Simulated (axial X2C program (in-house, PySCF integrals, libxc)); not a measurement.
## RhS⁺: relativistic diatomic calculation

RhS⁺, single determinant with Ω = 4. Computed at this level: r2SCAN0, two-component X2C with atomic mean-field Coulomb and Gaunt terms, Rh dyall-cv3z, S dyall-av3z (cores contracted) (axial X2C program (in-house, PySCF integrals, libxc)).

## Input file
```
{"zs": [45, 16], "q": 1, "bas": ["dyall-cv3z", "dyall-av3z"], "levels": ["PBE0", "HF", "r2SCAN0"], "cc": true, "r0": 2.04, "thr": -2.0, "nmax": 90, "npts": 10, "nst": 2, "ntry": 6}
```

The line is the task of a batch: nuclear charges, charge, bases, the levels to run, a first guess of the distance and further settings. This report covers r2SCAN0 with spin-orbit coupling. The log is that of the reference distance 2.116 Å.

The run was one of a batch that the task file lists, launched with:
```bash
python <driver script> task.json out
```

## Log
```
two-component X2C + atomic mean field  r2SCAN0
basis functions 212  fitting functions 988  grid points 5081
iter        total energy     max residual
   1      -5180.621132200     7.37e-02
   2      -5180.623941716     2.24e-03
   3      -5180.623614365     5.47e-03
   4      -5180.624098309     1.01e-03
   5      -5180.624131483     5.89e-04
   6      -5180.624145321     3.26e-04
   7      -5180.624154325     1.53e-04
   8      -5180.624155905     7.20e-05
   9      -5180.624156167     1.33e-05
  10      -5180.624156177     3.67e-06
  11      -5180.624156178     1.81e-06
converged
one-electron -7484.13697494  Coulomb 2291.38751657  exact exchange -40.60080981  xc functional -124.85011384  nuclear repulsion 180.06029861  atomic mean-field constant -2.48407276
```

## The points of the curve

```tsv
R (Å)	E (hartree)	dipole (D; origin at the first atom, positive when the second is positive)	highest filled (eV)	lowest empty (eV)
1.989	−5180.618168	0.87	−14.17	−10.46
2.053	−5180.622834	0.97	−14.18	−10.31
2.116	−5180.624156	1.11	−14.17	−10.15
2.190	−5180.622765	1.29	−14.17	−9.98
2.264	−5180.619312	1.50	−14.04	−9.83
```

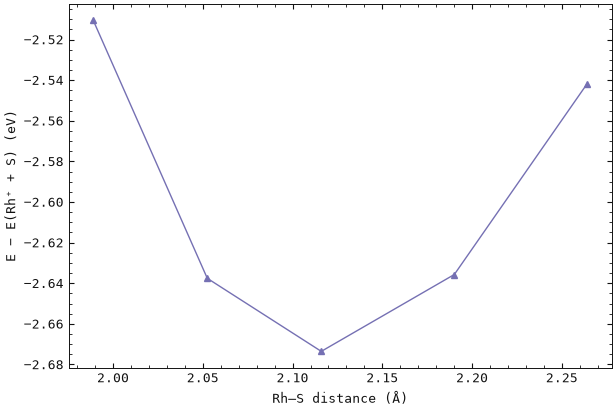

**Figure 1.** Energy at 5 bond lengths, for one set of occupations held fixed; the line joins the points. A polynomial of degree 3 through 5 points gives rₑ = 2.116 Å, ωₑ = 420.2 cm⁻¹ and Bₑ = 0.1544 cm⁻¹. The minimum lies 2.67 eV below Rh⁺ + S, each computed as one determinant at the same level.

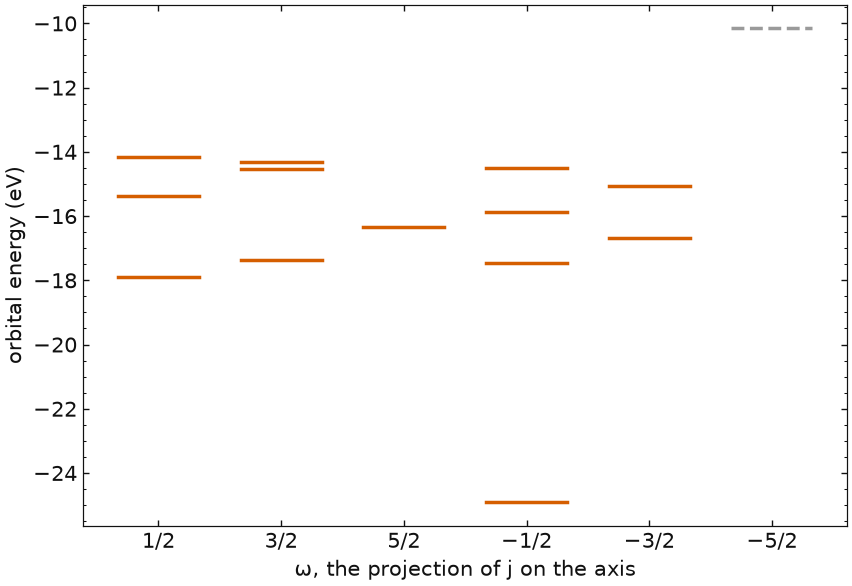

**Figure 2.** Orbital energies near the frontier at 2.12 Å, filled (solid) and empty (dashed). The highest filled spinor (1/2; 48 % S p, 27 % Rh d) lies at −14.17 eV, the lowest empty one (−5/2; 99 % Rh d) at −10.15 eV.

## Summary

```tsv
quantity	value
outcome	converged
bond length rₑ	2.116 Å
ωₑ	420.2 cm⁻¹
energy at the minimum	−5180.62416 hartree
depth below the fragments	2.67 eV
hardware	1 thread of Arm Neoverse V2, 24 GiB of memory available, shared host
wall time	5.6 s
```

## Notes

To bear in mind: 5 of the 10 points asked for were kept.
